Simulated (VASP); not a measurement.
# Ca2C: band edges, masses and strain, part 2 of 3

Aim: the gap of Ca2C, the masses at its band edges and their response to strain. The cell is generated by rule, not measured, and may not be a known phase.

VASP 6.6.1, plane waves and PAW; the level of theory is named at each step.

So far. Step 3 (Bands on a dense mesh): Of the bands kept, 2 cross the Fermi level on this path.

The structure was built from a prototype and need not be the compound's stable phase.

## Step 4: Bands with spin-orbit coupling

This step: LDA, spin-orbit coupling; plane waves and PAW (C, Ca_sv); invented cell (VASP 6.6.1).

Spin-orbit coupling can split and shift the band edges, more so for heavy elements, so the bands are solved again with spinors.

Input file INCAR:

```
SYSTEM = Ca2C
PREC = Accurate
ENCUT = 520
EDIFF = 1E-06
NELM = 100
ISMEAR = 0
SIGMA = 0.02
LREAL = .FALSE.
ALGO = Normal
GGA = CA
LNONCOLLINEAR = .TRUE.
MAGMOM = 0 0 0 0 0 0 0 0 0
NBANDS = 36
GGA_COMPAT = .FALSE.
LASPH = .TRUE.
LSORBIT = .TRUE.
LORBIT = 11
LWAVE = .FALSE.
LCHARG = .FALSE.
KPAR = 4
ISIF = 2
```

Input file POSCAR:

```
Ca2C
1.0
    0.0000000000      2.9376700000      2.9376700000
    2.9376700000      0.0000000000      2.9376700000
    2.9376700000      2.9376700000      0.0000000000
C Ca
1 2
Direct
    0.0000000000      0.0000000000      0.0000000000
    0.2500000000      0.2500000000      0.2500000000
    0.7500000000      0.7500000000      0.7500000000
```

Input file KPOINTS:

```
Automatic mesh
0
Gamma
8 8 8
0 0 0
```

Input file KPOINTS_OPT:

```
Line mode
16
Line-mode
Reciprocal
  0.00000000   0.00000000   0.00000000 GAMMA
  0.50000000   0.00000000   0.50000000 X

  0.50000000   0.00000000   0.50000000 X
  0.50000000   0.25000000   0.75000000 W

  0.50000000   0.25000000   0.75000000 W
  0.37500000   0.37500000   0.75000000 K

  0.37500000   0.37500000   0.75000000 K
  0.00000000   0.00000000   0.00000000 GAMMA

  0.00000000   0.00000000   0.00000000 GAMMA
  0.50000000   0.50000000   0.50000000 L

  0.50000000   0.50000000   0.50000000 L
  0.62500000   0.25000000   0.62500000 U

  0.62500000   0.25000000   0.62500000 U
  0.50000000   0.25000000   0.75000000 W

  0.50000000   0.25000000   0.75000000 W
  0.50000000   0.50000000   0.50000000 L

  0.50000000   0.50000000   0.50000000 L
  0.37500000   0.37500000   0.75000000 K

  0.62500000   0.25000000   0.62500000 U
  0.50000000   0.00000000   0.50000000 X
```

PAW data sets: C and Ca_sv (LDA family, release 64).

Command:

```
mpirun -np 4 vasp_ncl
```

The log of the run:

```text
[... set-up lines as in an earlier step ...]
 entering main loop
       N       E                     dE             d eps       ncg     rms          rms(c)
DAV:   1     0.246307879308E+03    0.24631E+03   -0.11907E+04  2088   0.135E+03
DAV:   2     0.276579610036E+01   -0.24354E+03   -0.23539E+03  2184   0.411E+02
DAV:   3    -0.158353829406E+02   -0.18601E+02   -0.18068E+02  3440   0.904E+01
DAV:   4    -0.168138773461E+02   -0.97849E+00   -0.97424E+00  3036   0.187E+01
DAV:   5    -0.168667832655E+02   -0.52906E-01   -0.52882E-01  3140   0.396E+00    0.960E+00
DAV:   6    -0.137955172807E+02    0.30713E+01   -0.18258E+01  2548   0.160E+01    0.417E+00
DAV:   7    -0.136983430671E+02    0.97174E-01   -0.21722E+00  2612   0.671E+00    0.170E+00
DAV:   8    -0.136325663058E+02    0.65777E-01   -0.12180E-01  2604   0.237E+00    0.514E-01
DAV:   9    -0.136272697635E+02    0.52965E-02   -0.14607E-02  3172   0.696E-01    0.175E-01
DAV:  10    -0.136273548578E+02   -0.85094E-04   -0.24799E-03  2628   0.315E-01    0.866E-02
DAV:  11    -0.136271705126E+02    0.18435E-03   -0.11988E-03  3088   0.147E-01    0.491E-02
DAV:  12    -0.136271271870E+02    0.43326E-04   -0.12690E-04  2684   0.813E-02    0.152E-02
DAV:  13    -0.136271263491E+02    0.83796E-06   -0.29092E-05  2992   0.298E-02    0.472E-03
DAV:  14    -0.136271258378E+02    0.51128E-06   -0.22875E-06  2116   0.859E-03
   1 F= -.13627126E+02 E0= -.13627067E+02  d E =-.117419E-03  mag=    -0.0000     0.0000    -0.0000
 Start KPOINTS_OPT (optional k-point list driver)
k-point batch [1-29\160]
       N       E                     dE             ncg
DAV:   1    -0.213937815018E+04   -0.18267E+05     2088
DAV:   2    -0.897153671428E+04   -0.68322E+04     2188
DAV:   3    -0.944284234085E+04   -0.47131E+03     3440
DAV:   4    -0.947426800693E+04   -0.31426E+02     3016
DAV:   5    -0.947599506186E+04   -0.17271E+01     3184
DAV:   6    -0.947603029438E+04   -0.35233E-01     3164
DAV:   7    -0.947603148515E+04   -0.11908E-02     3116
DAV:   8    -0.947603152545E+04   -0.40303E-04     2764
DAV:   9    -0.947603152696E+04   -0.15012E-05     2288
DAV:  10    -0.947603152704E+04   -0.80277E-07     2008
[...]
k-point batch [146-160\160]
       N       E                     dE             ncg
DAV:   1     0.946278697130E+04   -0.13094E+05     1080
DAV:   2     0.599231662040E+04   -0.34705E+04     1128
DAV:   3     0.574726207574E+04   -0.24505E+03     1776
DAV:   4     0.572747982596E+04   -0.19782E+02     1552
DAV:   5     0.572653380244E+04   -0.94602E+00     1636
DAV:   6     0.572650780794E+04   -0.25994E-01     1636
DAV:   7     0.572650685743E+04   -0.95051E-03     1672
DAV:   8     0.572650682497E+04   -0.32463E-04     1388
DAV:   9     0.572650682367E+04   -0.13049E-05     1312
DAV:  10     0.572650682361E+04   -0.53697E-07     1016
```

Elapsed: 2.5 min, on 4 MPI ranks of AMD EPYC 7R43, shared host; peak memory 1.3 GiB; 9.9 min of CPU time.

OUTCAR, selected parts (step 4):

```text
The static configuration has the point symmetry O_h .

 Found     29 irreducible k-points:

   k-points           NKPTS =     29   k-points in BZ     NKDIM =     29   number of bands    NBANDS=     36

   NELECT =      24.0000    total number of electrons

 E-fermi :   4.2843

 k-point     1 :       0.0000    0.0000    0.0000
  band No.  band energies     occupation
    ...
     20       2.5841      1.00000
     21       2.5878      1.00000
     22       2.5878      1.00000
     23       2.5878      1.00000
     24       2.5878      1.00000
     25       5.6954      0.00000
     26       5.6954      0.00000
     27       5.7488      0.00000
     28       5.7488      0.00000
     29       5.7488      0.00000
    ...

 k-point     2 :       0.1250    0.0000    0.0000
  band No.  band energies     occupation
    ...
     20       2.3558      1.00000
     21       2.7070      1.00000
     22       2.7070      1.00000
     23       2.7107      1.00000
     24       2.7107      1.00000
     25       5.8856      0.00000
     26       5.8856      0.00000
     27       5.8875      0.00000
     28       5.8875      0.00000
     29       6.3421      0.00000
    ...

  Total        3.1406875      3.1406875      3.1406875      0.0000000      0.0000000     -0.0000000
  in kB       99.2421780     99.2421780     99.2421780      0.0000000      0.0000000     -0.0000000
  external PRESSURE =      99.2421780 kB  Pullay stress =       0.0000000 kB

 POSITION                                       TOTAL-FORCE (eV/Angst)
 -----------------------------------------------------------------------------------
      0.00000      0.00000      0.00000         0.000000      0.000000      0.000000
      1.46883      1.46883      1.46883        -0.000000     -0.000000     -0.000000
      4.40650      4.40650      4.40650        -0.000000      0.000000      0.000000
 -----------------------------------------------------------------------------------
    total drift:                               -0.000000     -0.000000     -0.000000

  FREE ENERGIE OF THE ION-ELECTRON SYSTEM (eV)
  ---------------------------------------------------
  free  energy   TOTEN  =       -13.6271258378 eV

  energy  without entropy=      -13.6270084189  energy(sigma->0) =      -13.62706713

 Spin-Orbit-Coupling matrix elements
 Ion:    1  E_soc:     -0.0000203
 Ion:    2  E_soc:     -0.0063525
 Ion:    3  E_soc:     -0.0063525

 total charge
# of ion       s       p       d       tot
------------------------------------------
    1        0.849   1.422   0.000   2.272
    2        2.084   5.865   0.398   8.347
    3        2.084   5.865   0.398   8.347
--------------------------------------------------
tot          5.017  13.153   0.796  18.965

 magnetization (x)
# of ion       s       p       d       tot
------------------------------------------
    1       -0.000  -0.000   0.000  -0.000
    2        0.000  -0.000   0.000   0.000
    3        0.000  -0.000   0.000   0.000
--------------------------------------------------
tot          0.000  -0.000   0.000   0.000

 magnetization (y)
# of ion       s       p       d       tot
------------------------------------------
    1        0.000   0.000   0.000   0.000
    2        0.000  -0.000   0.000  -0.000
    3       -0.000  -0.000   0.000  -0.000
--------------------------------------------------
tot         -0.000  -0.000   0.000  -0.000

 magnetization (z)
# of ion       s       p       d       tot
------------------------------------------
    1        0.000   0.000   0.000   0.000
    2        0.000  -0.000   0.000   0.000
    3        0.000  -0.000   0.000  -0.000
--------------------------------------------------
tot          0.000  -0.000   0.000  -0.000

[... 7 parts as in an earlier step ...]

[... 5 further parts left out ...]
```

LASPH is switched on together with spin-orbit coupling, so the change from the scalar run holds both.

This step gave:

```yaml
scf_cycles: 14
bands: 36
irreducible_k_points: 29
free_energy_toten: -13.63 eV
energy_at_zero_smearing: -13.63 eV
fermi_energy: 4.284 eV
pressure: 9.924 GPa
```

The spin moment in the PAW sphere vanishes on all atoms.

On-site spin-orbit energy by atom:

```csv
atom,on-site spin-orbit energy (eV)
C1,0.0000
Ca2,-0.0064
Ca3,-0.0064
```

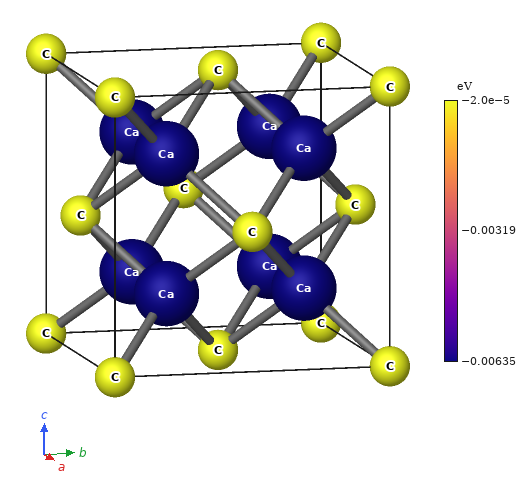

Atoms coloured by on-site spin-orbit energy. Some periodic images of atoms are drawn too.

Electronic bands along the path, in eV, zero at the Fermi level; # counts the bands kept:

```csv
point,#3,#4,#5,#6,#7,#8,#9,#10
Γ,-1.70,-1.70,-1.70,-1.70,-1.70,-1.70,1.41,1.41
X,-2.34,-2.34,-0.05,-0.05,-0.01,-0.01,0.01,0.01
W,-1.27,-1.27,-1.27,-1.27,-0.06,-0.06,0.09,0.09
K,-1.76,-1.76,-0.74,-0.74,-0.22,-0.22,0.23,0.23
Γ,-1.70,-1.70,-1.70,-1.70,-1.70,-1.70,1.41,1.41
L,-2.06,-2.06,-0.72,-0.72,-0.70,-0.70,2.70,2.70
U,-1.76,-1.76,-0.74,-0.74,-0.22,-0.22,0.23,0.23
W,-1.27,-1.27,-1.27,-1.27,-0.06,-0.06,0.09,0.09
L,-2.06,-2.06,-0.72,-0.72,-0.70,-0.70,2.70,2.70
K,-1.76,-1.76,-0.74,-0.74,-0.22,-0.22,0.23,0.23
jump to U,-1.76,-1.76,-0.74,-0.74,-0.22,-0.22,0.23,0.23
X,-2.34,-2.34,-0.05,-0.05,-0.01,-0.01,0.01,0.01
```

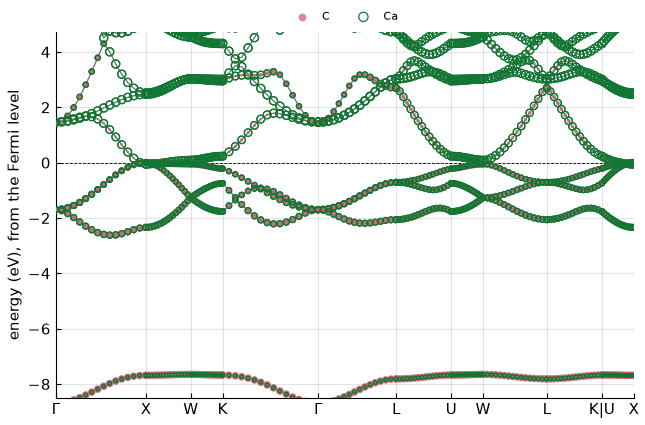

Electronic bands along the path; dots are coloured as in the legend, and their area grows with the weight.

## Step 5: Orbitals for bands with HSE06

This step: PBE; plane waves and PAW (C, Ca_sv); invented cell (VASP 6.6.1).

The hybrid starts from PBE orbitals, which saves many expensive cycles.

Input file INCAR:

```
SYSTEM = Ca2C
PREC = Accurate
ENCUT = 520
EDIFF = 1E-05
NELM = 100
ISMEAR = 0
SIGMA = 0.02
LREAL = .FALSE.
ALGO = Normal
GGA = PE
NBANDS = 18
LORBIT = 11
LWAVE = .TRUE.
LCHARG = .FALSE.
KPAR = 4
```

POSCAR is that of step 4.

Input file KPOINTS:

```
Automatic mesh
0
Gamma
4 4 4
0 0 0
```

Command:

```
mpirun -np 4 vasp_std
```

The log of the run:

```text
[banner, memory and clock lines left out]
running    4 mpi-ranks, on    1 nodes
 distrk:  each k-point on    1 cores,    4 groups
 distr:  one band on    1 cores,    1 groups

 POSCAR found type information on POSCAR C Ca
 POSCAR found :  2 types and       3 ions
|                                                                             |
|               ----> ADVICE to this user running VASP <----                  |
|                                                                             |
|     You enforced a specific xc type in the INCAR file but a different       |
|     [... a line on the potential file left out ...]
|     I HOPE YOU KNOW WHAT YOU ARE DOING!                                     |
|                                                                             |

 LDA part: xc-table for (Slater+PW92), standard interpolation
 POSCAR, INCAR and KPOINTS ok, starting setup
 FFT: planning ... GRIDC
 FFT: planning ... GRID_SOFT
 FFT: planning ... GRID
 WAVECAR not read
 entering main loop
       N       E                     dE             d eps       ncg     rms          rms(c)
DAV:   1     0.210760307487E+03    0.21076E+03   -0.12930E+04   288   0.133E+03
DAV:   2     0.718747433332E+00   -0.21004E+03   -0.20731E+03   296   0.381E+02
DAV:   3    -0.144520293987E+02   -0.15171E+02   -0.15125E+02   532   0.783E+01
DAV:   4    -0.148107388824E+02   -0.35871E+00   -0.35844E+00   366   0.127E+01
DAV:   5    -0.148228187617E+02   -0.12080E-01   -0.12077E-01   484   0.169E+00    0.965E+00
DAV:   6    -0.117464357751E+02    0.30764E+01   -0.28282E+01   314   0.155E+01    0.416E+00
DAV:   7    -0.115637293533E+02    0.18271E+00   -0.23253E+00   310   0.668E+00    0.193E+00
DAV:   8    -0.115061498423E+02    0.57580E-01   -0.40971E-01   356   0.306E+00    0.672E-01
DAV:   9    -0.114978906402E+02    0.82592E-02   -0.97513E-02   386   0.909E-01    0.269E-01
DAV:  10    -0.115016999127E+02   -0.38093E-02   -0.66713E-02   348   0.755E-01    0.384E-01
DAV:  11    -0.114974863362E+02    0.42136E-02   -0.21182E-02   364   0.369E-01    0.461E-02
DAV:  12    -0.114975356002E+02   -0.49264E-04   -0.39258E-04   370   0.133E-01    0.245E-02
DAV:  13    -0.114975298600E+02    0.57401E-05   -0.50907E-05   304   0.364E-02
   1 F= -.11497530E+02 E0= -.11496814E+02  d E =-.143171E-02
 writing wavefunctions
```

Elapsed: 4.4 s, on 4 MPI ranks; peak memory 0.59 GiB; 15 s of CPU time.

From OUTCAR (step 5):

```text
   k-points           NKPTS =      8   k-points in BZ     NKDIM =      8   number of bands    NBANDS=     18

   NELECT =      24.0000    total number of electrons

 E-fermi :   4.5536

 k-point     1 :       0.0000    0.0000    0.0000
  band No.  band energies     occupation
    ...
      8     -16.0084      2.00000
      9      -4.2964      2.00000
     10       2.8960      2.00000
     11       2.8960      2.00000
     12       2.8960      2.00000
     13       5.9414      0.00000
     14       6.2139      0.00000
     15       6.2139      0.00000
     16      11.1709      0.00000
     17      11.1709      0.00000
    ...

  Total        5.1073569      5.1073569      5.1073569     -0.0000000     -0.0000000      0.0000000
  in kB      161.3867109    161.3867109    161.3867109     -0.0000000     -0.0000000      0.0000000
  external PRESSURE =     161.3867109 kB  Pullay stress =       0.0000000 kB

 POSITION                                       TOTAL-FORCE (eV/Angst)
 -----------------------------------------------------------------------------------
      0.00000      0.00000      0.00000        -0.000000     -0.000000     -0.000000
      1.46883      1.46883      1.46883         0.000000      0.000000      0.000000
      4.40650      4.40650      4.40650        -0.000000     -0.000000     -0.000000
 -----------------------------------------------------------------------------------
    total drift:                               -0.000000     -0.000000      0.000000

  FREE ENERGIE OF THE ION-ELECTRON SYSTEM (eV)
  ---------------------------------------------------
  free  energy   TOTEN  =       -11.4975298600 eV

  energy  without entropy=      -11.4960981491  energy(sigma->0) =      -11.49681400

[... 6 parts as in an earlier step ...]

[... 10 further parts left out ...]
```

The k-mesh is coarse for a metal. The PAW data sets were made with LDA, a small mismatch for this functional.

Numbers from this step:

| Property | Result |
| --- | --- |
| SCF cycles | 13 |
| bands | 18 |
| irreducible k-points | 8 |
| free energy (TOTEN) | -11.50 eV |
| energy at zero smearing | -11.50 eV |
| Fermi energy | 4.554 eV |
| pressure | 16.14 GPa |

(Continued in part 3 of 3.)

[Lines on the potential files, build, host, timing and source positions are cut from VASP's logs without a mark.]

[Logs are printed without paths, hosts, clocks, repeated set-up lines and the standing remarks that a program may print on its own settings, such as how far it seeks lower states.]

[Hosts, paths, dates, database ids (printed as entryN), source tags and the programs' standing remarks are cut or masked in the printed files.]

[In band tables of VASP the shares of atoms and orbitals are scaled to a sum of 1 inside the atoms' spheres.]
